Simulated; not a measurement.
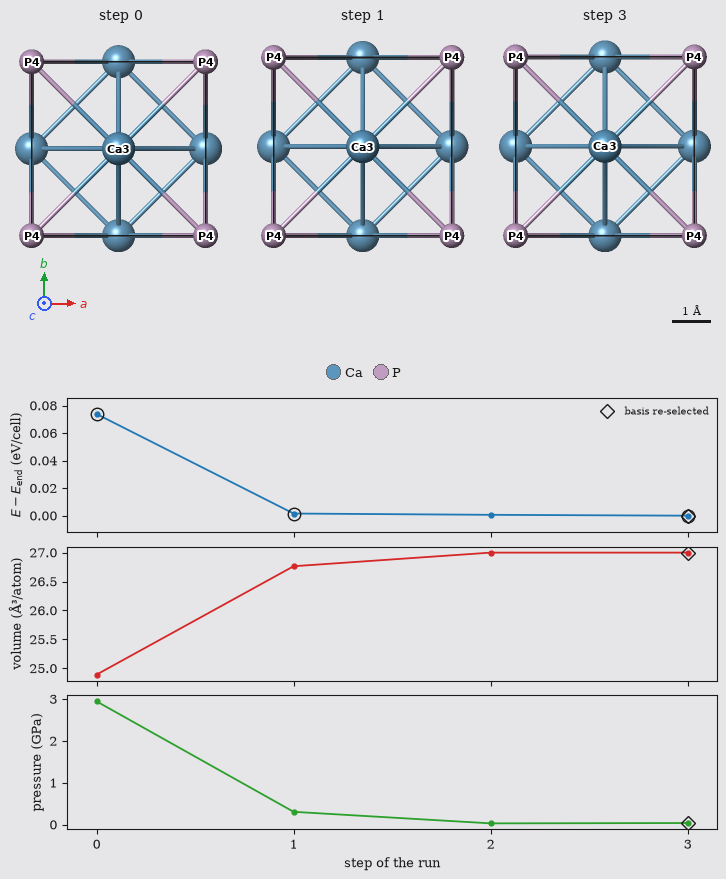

Frames of a relaxation of crystalline Ca3P (built on the Cu3Au (L1_2)_221 type), marked on the history of the run. A ball-and-stick model of the cell of the calculation, seen along the c axis.

Case: Cu3Au (L1_2) type (Pm-3m, No. 221).

Computed with an electronic-structure code, DFT PBE, scalar-relativistic, plane waves, PAW.

The input:
```yaml
crystal:
  lattice:
    - [4.6348797262, 0.0, 0.0]
    - [0.0, 4.6348797262, 0.0]
    - [0.0, 0.0, 4.6348797262]
  atoms:
    - { symbol: Ca, position: [0.0, 0.5, 0.5] }
    - { symbol: Ca, position: [0.5, 0.0, 0.5] }
    - { symbol: Ca, position: [0.5, 0.5, 0.0] }
    - { symbol: P, position: [0.0, 0.0, 0.0] }
basis:
  ecutwfc: 420
kpoints:
  mp_grid: { grid: [10, 10, 10] }
hamiltonian:
  xc: pbe
scf:
  occupations: { method: gaussian, width: 0.1 }
output:
  forces: true
  stress: true
  eigenvalues: true
relax:
  adjacent_minimum: "off"
  f_tol: 0.01
  max_steps: 80
  cell: { stress_tol: 0.05 }
```

Command:
```bash
dft run input.yaml --threads 1 --pin off --max-ram 2560MiB --backend cpu --events-out ev --progress --plain --runs-dir out
```

### What happens along the run?

The energy falls by 73.9 meV per cell of the calculation in 2 accepted moves (3 points after the start). All forces vanish by symmetry, so only the cell relaxes. The pressure goes from 2.94 to 0.04 GPa. The SCF was repeated once at an unchanged geometry on a basis and grid sized afresh for the cell, which shifted the energy by 0.6 meV per cell of the calculation at most. The atoms keep their places relative to the cell (all moves are under 0.005 Å). The drawn cell changes as follows: a = b = c 4.635 → 4.762 Å (+2.7 %); the volume changes by +8.5 %. Among the contacts that change: Ca1–P4 3.277 → 3.367 Å, Ca1–Ca2 3.277 → 3.367 Å. The space group stays Pm-3m (No. 221). Energy changes below include the shifts from bases selected anew. From step 0 to 1: volume +7.5 %, energy −72.3 meV per cell of the calculation. From step 1 to 3: volume +0.9 %, energy −1.6 meV per cell of the calculation.

```
step  E − E(0), meV/atom  pressure, GPa  volume, Å³/atom                      note
   0                0.00           2.94           24.892                          
   1              -18.08           0.31           26.764                          
   2              -18.31           0.03           27.000                          
   3              -18.47           0.04           27.000  same geometry, new basis
```

The PBE cell relaxation behind this (4 atoms in its input) took 30 s (wall time) on one thread of Arm Neoverse V2, with a peak memory of 0.42 GiB. The host was shared, so the time is rough. The program was a development build.
